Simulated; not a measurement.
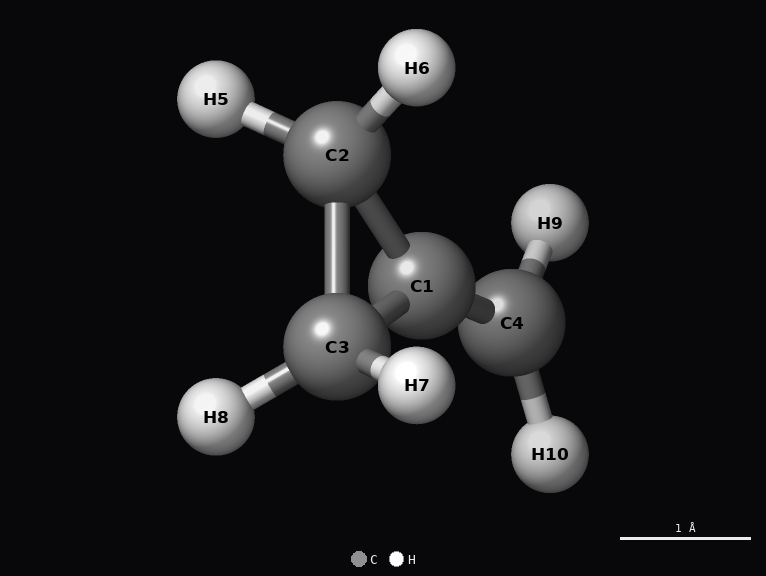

The picture comes from a calculation with the program.

Numbered structure. The species is neutral and a spin triplet. Geometry: a fixed input geometry, not necessarily a minimum.

Estimate the angles C2–C1–C3, C2–C1–C4, C1–C2–C3, C1–C2–H5, C3–C2–H5, C1–C4–H9.

| angle | degrees |
| --- | --- |
| C2–C1–C3 | 63.2 |
| C2–C1–C4 | 148.4 |
| C1–C2–C3 | 58.4 |
| C1–C2–H5 | 118.9 |
| C3–C2–H5 | 117.6 |
| C1–C4–H9 | 121.4 |

The spin state was imposed, and no run here compares it with a lower spin, which may lie lower.
